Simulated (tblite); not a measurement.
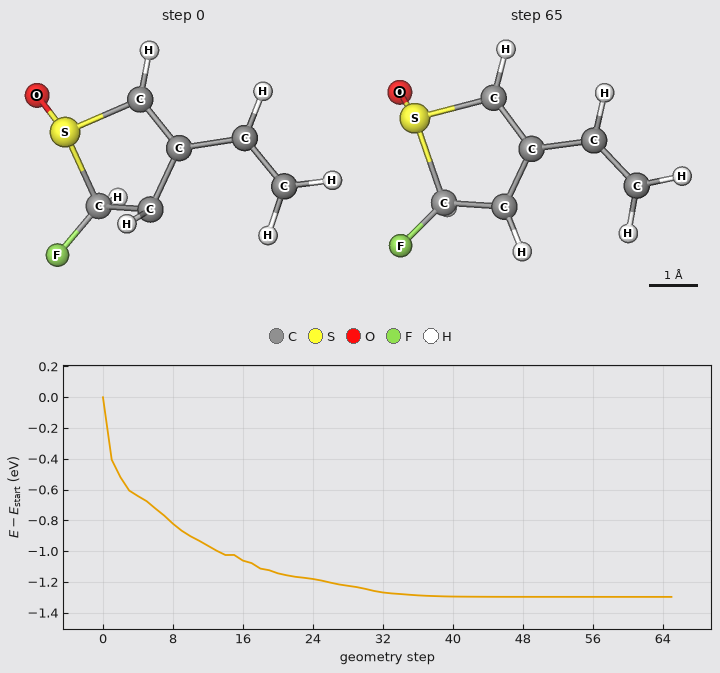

First and last geometry of a relaxation of C6H6FOS (multiplicity 2), with the history of the run. A ball-and-stick model, seen at a tilt.

Level of theory: GFN2-xTB geometry optimisation, gas phase in tblite 0.8.0. 

What do the curves and the structures tell?

It converged. The largest move after the best rigid fit is that of an H atom, 1.33 Å. Largest moves by element: H 1.33 Å, F 0.63 Å, O 0.33 Å, S 0.32 Å, C 0.27 Å. Some distances before and after: C–S 1.818 → 1.914 Å, O–S 1.533 → 1.460 Å, C–C 1.451 → 1.386 Å, C–H 1.132 → 1.074 Å. Among the angles between lasting bonds that change: C–C–H 107.8° → 125.2°, C–C–H 106.5° → 120.2°, S–C–C 96.2° → 105.6°. Over 65 geometry steps the energy falls by 1.297 eV. Cost: 0.73 s on 1 thread of Arm Neoverse N1, on a shared host.
